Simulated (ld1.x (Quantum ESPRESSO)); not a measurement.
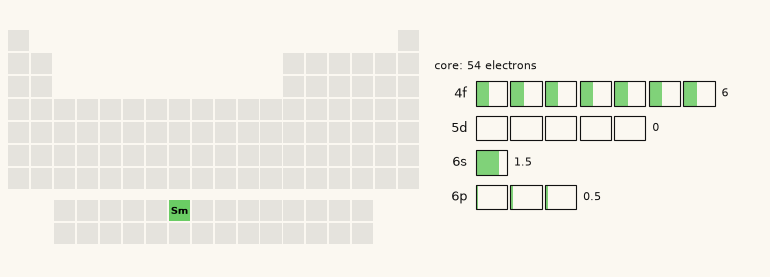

Fig. 1: Left, the place of samarium in the periodic table; right, the valence shells of the reference configuration: a box for each of the 2l + 1 orbitals, shaded by the share of the shell that is filled, with the electron count at the right.

# Pseudopotential generation for Sm

Samarium (Sm, Z = 62), core [Xe], reference valence 4f6 5d0 6s1.5 6p0.5, valence charge 8. Level asked for: ultrasoft potential, LDA (PZ), scalar-relativistic, made with ld1.x (Quantum ESPRESSO) 7.5.

## Input
```
 &input
   title='Sm', zed=62., rel=1, dft='PZ', iswitch=3,
   config='[Xe] 4f6 5d0 6s1.5 6p0.5',
   nld=4, rlderiv=3.80, eminld=-2.0, emaxld=5.0, deld=0.02
 /
 &inputp
   pseudotype=3, tm=.true., lloc=-2, rcloc=1.50,
   nlcc=.false.,
   which_augfun='PSQ', rmatch_augfun_nc=.true.,
   file_pseudopw='Sm.UPF', file_wfcaegen='ae.wfc', file_wfcncgen='nc.wfc', file_beta='beta', file_chi='chi', file_wfcusgen='us.wfc'
 /
8
6S  1  0   1.50   0.00  2.85  3.25  0.0
6S  1  0   0.00   0.25  2.85  3.25  0.0
6P  2  1   0.50   0.00  2.60  3.50  0.0
6P  2  1   0.00   0.50  2.60  3.50  0.0
5D  3  2   0.00   0.00  2.85  3.45  0.0
5D  3  2   0.00   2.75  2.85  3.45  0.0
4F  4  3   6.00   0.00  1.15  1.45  0.0
4F  4  3   0.00   0.20  1.15  1.45  0.0
 &test
   configts(1)='4f6 5d0 6s1.5 6p0.5'
 /
```

Launched with:
```bash
ld1.x < Sm.in > Sm.out
```

## Output
```
     Program LD1 v.7.5
     --------------------------- All-electron run ----------------------------

     Sm
     scalar relativistic calculation

     atomic number is 62.00
     dft =PZ   lsd =0 sic =0 latt =0  beta=0.20 tr2=1.0E-14
     Exchange-correlation= PZ
                           (   1   1   0   0   0   0   0)
     mesh =1259 r(mesh) =  99.27220 a.u. xmin = -7.00 dx = 0.01250
     1 Ry =  13.60569312 eV, c = 137.03599908

     n l     nl                  e(Ry)          e(Ha)          e(eV)
     1 0     1S 1( 2.00)     -3427.6532     -1713.8266    -46635.5975
     2 0     2S 1( 2.00)      -560.2313      -280.1156     -7622.3345
     2 1     2P 1( 6.00)      -499.9734      -249.9867     -6802.4843
     3 0     3S 1( 2.00)      -122.7421       -61.3711     -1669.9918
     3 1     3P 1( 6.00)      -103.9051       -51.9525     -1413.7006
     4 0     4S 1( 2.00)       -24.3909       -12.1954      -331.8546
     4 1     4P 1( 6.00)       -18.1966        -9.0983      -247.5768
     3 2     3D 1(10.00)       -78.3453       -39.1726     -1065.9418
     5 0     5S 1( 2.00)        -3.2389        -1.6195       -44.0677
     5 1     5P 1( 6.00)        -1.7634        -0.8817       -23.9926
     4 2     4D 1(10.00)        -9.5056        -4.7528      -129.3308
     4 3     4F 1( 6.00)        -0.2444        -0.1222        -3.3250
     5 2     5D 1( 0.00)        -0.1726        -0.0863        -2.3480
     6 0     6S 1( 1.50)        -0.3025        -0.1512        -4.1157
     6 1     6P 1( 0.50)        -0.1157        -0.0578        -1.5741

     final scf error:  1.7E-15 reached in  34 iterations

     Etot =  -20839.906515 Ry,  -10419.953258 Ha, -283541.372755 eV

     Ekin =   22272.763061 Ry,   11136.381530 Ha,  303036.379204 eV
     Encl =  -50745.602879 Ry,  -25372.801439 Ha, -690429.100108 eV
     Eh   =    8088.917806 Ry,    4044.458903 Ha,  110055.333361 eV
     Exc  =    -455.984503 Ry,    -227.992251 Ha,   -6203.985213 eV

     normalization and overlap integrals

     s(1S/1S) =  1.000000  <r> =   0.0228  <r2> =    0.0007  r(max) =   0.0144
     s(2S/2S) =  1.000000  <r> =   0.0971  <r2> =    0.0111  r(max) =   0.0819
     s(2P/2P) =  1.000000  <r> =   0.0855  <r2> =    0.0089  r(max) =   0.0662
     s(3S/3S) =  1.000000  <r> =   0.2552  <r2> =    0.0744  r(max) =   0.2341
     s(3P/3P) =  1.000000  <r> =   0.2535  <r2> =    0.0745  r(max) =   0.2283
     s(4S/4S) =  1.000000  <r> =   0.5795  <r2> =    0.3791  r(max) =   0.5408
     s(4P/4P) =  1.000000  <r> =   0.6136  <r2> =    0.4284  r(max) =   0.5615
     s(3D/3D) =  1.000000  <r> =   0.2311  <r2> =    0.0628  r(max) =   0.1869
     s(5S/5S) =  1.000000  <r> =   1.4084  <r2> =    2.2344  r(max) =   1.2654
     s(5P/5P) =  1.000000  <r> =   1.6614  <r2> =    3.1443  r(max) =   1.4339
     s(4D/4D) =  1.000000  <r> =   0.6711  <r2> =    0.5229  r(max) =   0.5903
     s(4F/4F) =  1.000000  <r> =   1.0144  <r2> =    1.4473  r(max) =   0.6129
     s(5D/5D) =  1.000000  <r> =   3.1828  <r2> =   12.6129  r(max) =   2.1660
     s(6S/6S) =  1.000000  <r> =   4.2089  <r2> =   20.1396  r(max) =   3.5711
     s(6P/6P) =  1.000000  <r> =   5.8772  <r2> =   39.6164  r(max) =   4.8811

     ------------------------ End of All-electron run ------------------------

     --------------------- Generating US pseudopotential ---------------------

      Generating local potential from pseudized AE potential:
      Matching radius rcloc =   1.5000
      Enforcing V''(0)=0 (lloc=-2)

      Local pseudo, rcloc= 1.489 Estimated cut-off energy=    14.31 Ry
      Wfc-us  6S rcutus= 3.231  Estimated cut-off energy=    11.65 Ry
      Wfc-us  6S rcutus= 3.231  Estimated cut-off energy=     4.83 Ry
      Wfc-us  6P rcutus= 3.483  Estimated cut-off energy=    13.83 Ry
      Wfc-us  6P rcutus= 3.483  Estimated cut-off energy=     6.39 Ry
      Wfc-us  5D rcutus= 3.483  Estimated cut-off energy=     9.46 Ry
      Wfc-us  5D rcutus= 3.483  Estimated cut-off energy=    10.87 Ry
      Wfc-us  4F rcutus= 1.452  Estimated cut-off energy=    75.10 Ry
      Wfc-us  4F rcutus= 1.452  Estimated cut-off energy=    80.62 Ry

     Q pseudized with Bessel functions
     Expected ecutrho=     426.0509 due to l1=  3   l2=  3

       Warning: n=1, l=0 expected 0 nodes, found 1
       Setting wfc to zero for this iteration
       (This warning will only be printed once per wavefunction)

       Zero norm: self consistency problem; state:  3 (l=  0, j=0.0)

       Warning: n=2, l=1 expected 0 nodes, found 1
       Setting wfc to zero for this iteration
       (This warning will only be printed once per wavefunction)

       Zero norm: self consistency problem; state:  4 (l=  1, j=0.0)

     ------------------- End of pseudopotential generation -------------------

     --------------------------- All-electron run ----------------------------

     Sm
     scalar relativistic calculation

     atomic number is 62.00
     dft =PZ   lsd =0 sic =0 latt =0  beta=0.20 tr2=1.0E-14
     Exchange-correlation= PZ
                           (   1   1   0   0   0   0   0)
     mesh =1259 r(mesh) =  99.27220 a.u. xmin = -7.00 dx = 0.01250
     1 Ry =  13.60569312 eV, c = 137.03599908

     n l     nl                  e(Ry)          e(Ha)          e(eV)
     1 0     1S 1( 2.00)     -3427.6532     -1713.8266    -46635.5975
     2 0     2S 1( 2.00)      -560.2313      -280.1156     -7622.3345
     2 1     2P 1( 6.00)      -499.9734      -249.9867     -6802.4843
     3 0     3S 1( 2.00)      -122.7421       -61.3711     -1669.9918
     3 1     3P 1( 6.00)      -103.9051       -51.9525     -1413.7006
     4 0     4S 1( 2.00)       -24.3909       -12.1954      -331.8546
     4 1     4P 1( 6.00)       -18.1966        -9.0983      -247.5768
     3 2     3D 1(10.00)       -78.3453       -39.1726     -1065.9418
     5 0     5S 1( 2.00)        -3.2389        -1.6195       -44.0677
     5 1     5P 1( 6.00)        -1.7634        -0.8817       -23.9926
     4 2     4D 1(10.00)        -9.5056        -4.7528      -129.3308
     4 3     4F 1( 6.00)        -0.2444        -0.1222        -3.3250
     5 2     5D 1( 0.00)        -0.1726        -0.0863        -2.3480
     6 0     6S 1( 1.50)        -0.3025        -0.1512        -4.1157
     6 1     6P 1( 0.50)        -0.1157        -0.0578        -1.5741

     final scf error:  1.7E-15 reached in  34 iterations

     Etot =  -20839.906515 Ry,  -10419.953258 Ha, -283541.372755 eV

     Ekin =   22272.763061 Ry,   11136.381530 Ha,  303036.379204 eV
     Encl =  -50745.602879 Ry,  -25372.801439 Ha, -690429.100108 eV
     Eh   =    8088.917806 Ry,    4044.458903 Ha,  110055.333361 eV
     Exc  =    -455.984503 Ry,    -227.992251 Ha,   -6203.985213 eV

     normalization and overlap integrals

     s(1S/1S) =  1.000000  <r> =   0.0228  <r2> =    0.0007  r(max) =   0.0144
     s(2S/2S) =  1.000000  <r> =   0.0971  <r2> =    0.0111  r(max) =   0.0819
     s(2P/2P) =  1.000000  <r> =   0.0855  <r2> =    0.0089  r(max) =   0.0662
     s(3S/3S) =  1.000000  <r> =   0.2552  <r2> =    0.0744  r(max) =   0.2341
     s(3P/3P) =  1.000000  <r> =   0.2535  <r2> =    0.0745  r(max) =   0.2283
     s(4S/4S) =  1.000000  <r> =   0.5795  <r2> =    0.3791  r(max) =   0.5408
     s(4P/4P) =  1.000000  <r> =   0.6136  <r2> =    0.4284  r(max) =   0.5615
     s(3D/3D) =  1.000000  <r> =   0.2311  <r2> =    0.0628  r(max) =   0.1869
     s(5S/5S) =  1.000000  <r> =   1.4084  <r2> =    2.2344  r(max) =   1.2654
     s(5P/5P) =  1.000000  <r> =   1.6614  <r2> =    3.1443  r(max) =   1.4339
     s(4D/4D) =  1.000000  <r> =   0.6711  <r2> =    0.5229  r(max) =   0.5903
     s(4F/4F) =  1.000000  <r> =   1.0144  <r2> =    1.4473  r(max) =   0.6129
     s(5D/5D) =  1.000000  <r> =   3.1828  <r2> =   12.6129  r(max) =   2.1660
     s(6S/6S) =  1.000000  <r> =   4.2089  <r2> =   20.1396  r(max) =   3.5711
     s(6P/6P) =  1.000000  <r> =   5.8772  <r2> =   39.6164  r(max) =   4.8811

     ------------------------ End of All-electron run ------------------------

     Computing logarithmic derivative in   3.77777
       Zero norm: self consistency problem; state:  3 (l=  0, j=0.0)
       Zero norm: self consistency problem; state:  4 (l=  1, j=0.0)
       Zero norm: self consistency problem; state:  3 (l=  0, j=0.0)
       Zero norm: self consistency problem; state:  3 (l=  0, j=0.0)
       Zero norm: self consistency problem; state:  3 (l=  0, j=0.0)
       Zero norm: self consistency problem; state:  3 (l=  0, j=0.0)
       Zero norm: self consistency problem; state:  4 (l=  1, j=0.0)
       Zero norm: self consistency problem; state:  4 (l=  1, j=0.0)
       Zero norm: self consistency problem; state:  3 (l=  0, j=0.0)
       Zero norm: self consistency problem; state:  4 (l=  1, j=0.0)
       Zero norm: self consistency problem; state:  3 (l=  0, j=0.0)
       Zero norm: self consistency problem; state:  4 (l=  1, j=0.0)
       Zero norm: self consistency problem; state:  3 (l=  0, j=0.0)
       Zero norm: self consistency problem; state:  4 (l=  1, j=0.0)
       Zero norm: self consistency problem; state:  4 (l=  1, j=0.0)
       Zero norm: self consistency problem; state:  3 (l=  0, j=0.0)
       Zero norm: self consistency problem; state:  4 (l=  1, j=0.0)
       Zero norm: self consistency problem; state:  3 (l=  0, j=0.0)
       Zero norm: self consistency problem; state:  4 (l=  1, j=0.0)
       Zero norm: self consistency problem; state:  3 (l=  0, j=0.0)
       Zero norm: self consistency problem; state:  4 (l=  1, j=0.0)
       Zero norm: self consistency problem; state:  4 (l=  1, j=0.0)
       Zero norm: self consistency problem; state:  3 (l=  0, j=0.0)
       Zero norm: self consistency problem; state:  4 (l=  1, j=0.0)
       Zero norm: self consistency problem; state:  3 (l=  0, j=0.0)
       Zero norm: self consistency problem; state:  4 (l=  1, j=0.0)
       Zero norm: self consistency problem; state:  3 (l=  0, j=0.0)
       Zero norm: self consistency problem; state:  4 (l=  1, j=0.0)
       Zero norm: self consistency problem; state:  4 (l=  1, j=0.0)
       Zero norm: self consistency problem; state:  3 (l=  0, j=0.0)
       Zero norm: self consistency problem; state:  4 (l=  1, j=0.0)
       Zero norm: self consistency problem; state:  3 (l=  0, j=0.0)
       Zero norm: self consistency problem; state:  4 (l=  1, j=0.0)
       Zero norm: self consistency problem; state:  3 (l=  0, j=0.0)
       Zero norm: self consistency problem; state:  4 (l=  1, j=0.0)
       Zero norm: self consistency problem; state:  3 (l=  0, j=0.0)
       Zero norm: self consistency problem; state:  4 (l=  1, j=0.0)

       Warning: n=4, l=3 expected 0 nodes, found 1
       Setting wfc to zero for this iteration
       (This warning will only be printed once per wavefunction)

       Zero norm: self consistency problem; state:  1 (l=  3, j=0.0)
       Zero norm: self consistency problem; state:  3 (l=  0, j=0.0)

 %%%%%%%%%%%%%%%%%%%%%%%%%%%%%%%%%%%%%%%%%%%%%%%%%%%%%%%%%%%%%%%%%%%%%%%%%%%%%%
     Error in routine chargeps (1):
     negative rho
 %%%%%%%%%%%%%%%%%%%%%%%%%%%%%%%%%%%%%%%%%%%%%%%%%%%%%%%%%%%%%%%%%%%%%%%%%%%%%%

     stopping ...
```

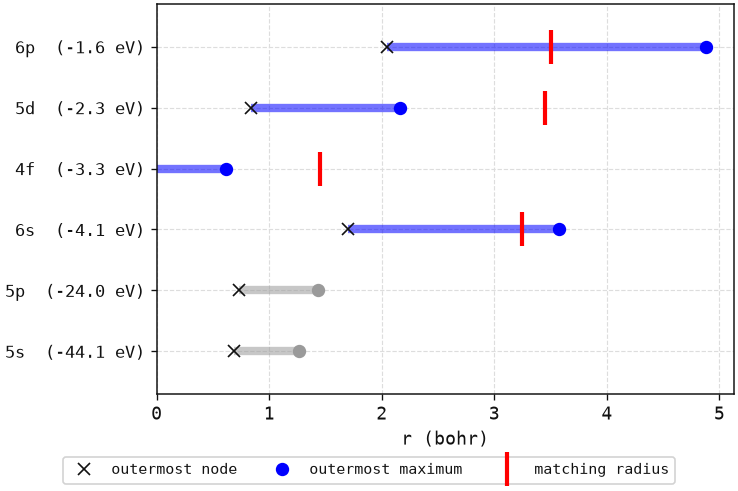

Fig. 2: Outer shells of the all-electron reference atom: each bar runs from the outermost node (or the nucleus) to the outermost maximum of u(r); the tick is the radius chosen for the pseudo-wave. Shells without a tick have no pseudo-wave of their own. Levels, nodes and maxima are from ld1.x, scalar-relativistic.

- Radii against the shells: 6s: 3.25 bohr, between node and maximum; 4f: 1.45 bohr, outside the maximum; 5d: 3.45 bohr, outside the maximum; 6p: 3.50 bohr, between node and maximum.

## Outcome

| quantity | value |
| --- | --- |
| outcome | ended with an error |
| hardware | 1 CPU thread, shared host |
| wall time | 1.2 s |

## Diagnosis

The generator stopped with the message “chargeps: negative rho”. In words: the spherical valence density built from the smooth waves and the augmentation charge turned negative at some radius.
